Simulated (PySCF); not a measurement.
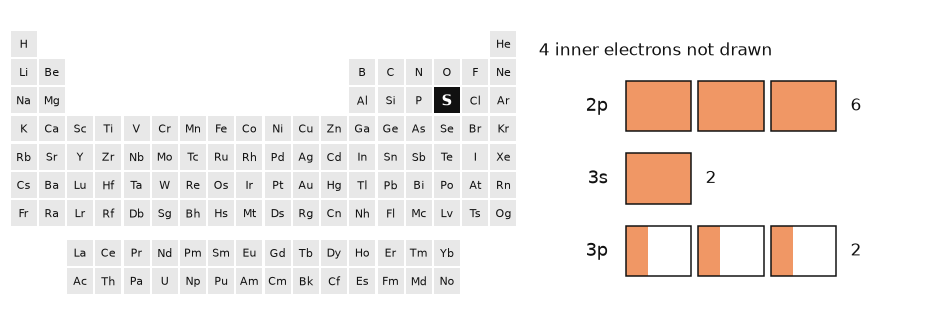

Left, the place of sulfur in the periodic table; right, the outer shells of the nominal configuration: a box for each of the 2l + 1 orbitals, shaded by the share of the shell that is filled, with the electron count at the right.

Atomic calculation, with input and output: S²⁺

System: S²⁺, configuration 1s2 2s2 2p6 3s2 3p2, multiplicity 3.
Method: unrestricted wB97M-V, aug-cc-pV(Q+d)Z, non-relativistic, point nucleus (PySCF).

### Results in brief

- outcome: converged
- total energy: −396.870977 hartree
- kinetic energy: 395.888228 hartree
- ⟨S²⟩: 2.002
- ⟨L²⟩: 2.01
- SCF iterations: 6
- hardware: 1 CPU thread, shared host
- CPU time: 4.6 s (integrals apart)

### Input
```python
from pyscf import gto, scf, dft, mp, cc
import basis_set_exchange as bse
mol = gto.M(atom="S 0 0 0", charge=2, spin=2, symmetry="D2h",
            basis=gto.basis.parse(bse.get_basis("aug-cc-pV(Q+d)Z", elements=["S"], fmt="nwchem")))
mf = dft.UKS(mol, xc="WB97M_V")
mf.irrep_nelec = {'Ag': (3, 3), 'B1u': (2, 1), 'B2u': (2, 1), 'B3u': (1, 1)}
mf.kernel()
```

The script is an equivalent of what the driver set up; the driver started from orbitals of its own, so the log can be shorter than this script's would be, and it computed the properties (radii, ⟨L²⟩, response) afterwards. It held the occupations shell by shell, which the script's counts by irreducible representation don't always enforce.

### Output (extracts)
```
damping factor = 0
level_shift factor = 0
DIIS = <class 'pyscf.scf.diis.CDIIS'>
diis_start_cycle = 1
diis_space = 10
diis_damp = 0
SCF conv_tol = 1e-09
SCF conv_tol_grad = None
number electrons alpha = 8  beta = 6
XC functionals = WB97M_V
    N. Mardirossian and M. Head-Gordon.,  J. Chem. Phys. 144, 214110 (2016)
NLC functional = WB97M_V
cycle= 1 E= -396.870862818131  delta_E= -0.00348  |g|= 0.0163  |ddm|= 0.707
cycle= 2 E= -396.87096755233  delta_E= -0.000105  |g|= 0.00405  |ddm|= 0.114
cycle= 3 E= -396.870975944922  delta_E= -8.39e-06  |g|= 0.00113  |ddm|= 0.0162
cycle= 4 E= -396.870977021373  delta_E= -1.08e-06  |g|= 7.28e-05  |ddm|= 0.00418
cycle= 5 E= -396.870977024949  delta_E= -3.58e-09  |g|= 4.07e-06  |ddm|= 0.000288
cycle= 6 E= -396.870977024962  delta_E= -1.3e-11  |g|= 2.37e-07  |ddm|= 2.41e-05
converged SCF energy = -396.870977024962  <S^2> = 2.0020237  2S+1 = 3.0013488
```

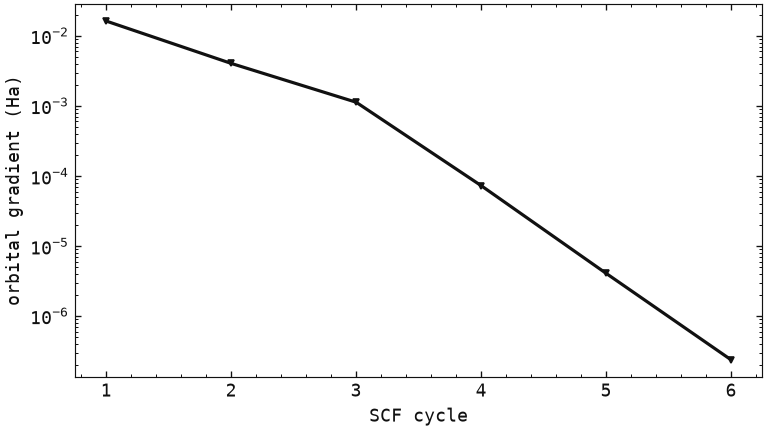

Convergence: orbital gradient against the SCF cycle. The residual falls at every step. It goes from 0.016 to 2.4×10⁻⁷ in 6 steps.

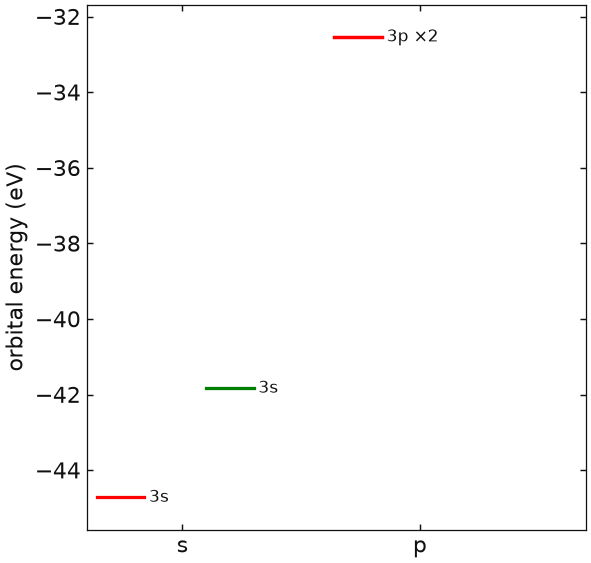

Orbital energies of the mean field, from the top down to −44.7 eV, by angular momentum, α spin at the left of each column and β at the right; ×n counts the orbitals under one label. The highest filled orbital is 3p α at −32.5 eV, the lowest empty one p α at −24.6 eV.
